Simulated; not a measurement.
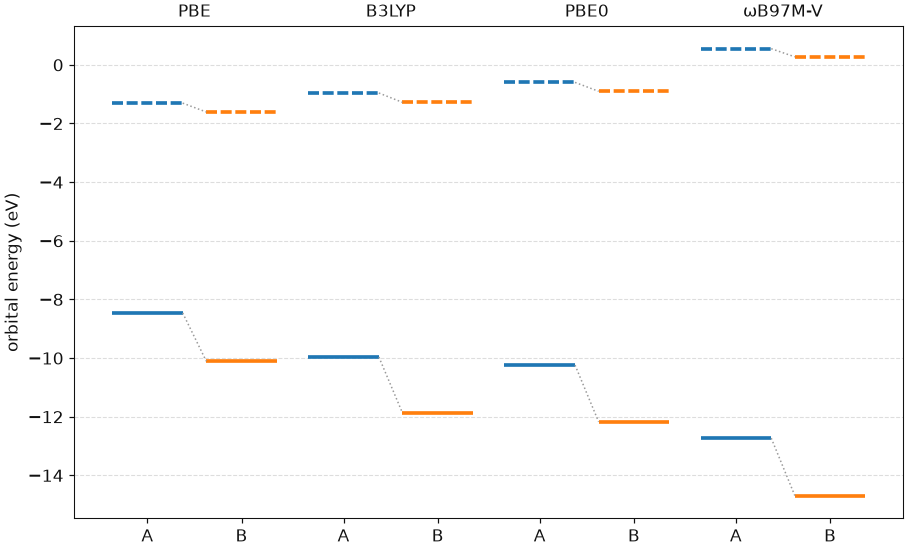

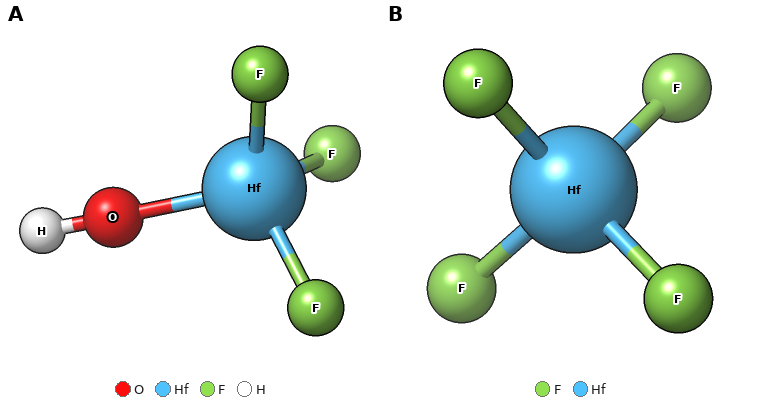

One change: A, HfHOF₃ (SMILES [OH][Hf]([F])([F])[F]), becomes B, HfF₄ (SMILES [F][Hf]([F])([F])[F]). OH on Hf is replaced by F. HOMO (solid) and LUMO (dashed) computed in def2-TZVPP at PBE0-D4/def2-TZVP geometries, both minima by their frequencies, gas phase. Empty levels above zero depend strongly on the basis.

### What does the change do to HOMO and LUMO?

PBE: the HOMO falls by 1.64 eV, the LUMO falls by 0.30 eV, and the separation goes from 7.16 to 8.50 eV. B3LYP: the HOMO falls by 1.91 eV, the LUMO falls by 0.32 eV, and the separation goes from 9.00 to 10.59 eV. PBE0: the HOMO falls by 1.93 eV, the LUMO falls by 0.30 eV, and the separation goes from 9.64 to 11.27 eV. ωB97M-V: the HOMO falls by 1.96 eV, the LUMO falls by 0.28 eV, and the separation goes from 13.28 to 14.96 eV.

### Do the functionals agree on the effect?

They agree on the direction for both levels; the HOMO shift lies between −1.96 and −1.64 eV and the LUMO shift between −0.32 and −0.28 eV, while the separations themselves differ by up to 6.5 eV between functionals.

Note: core potentials past krypton; spin-orbit coupling is left out, and with Hf it can shift these values.
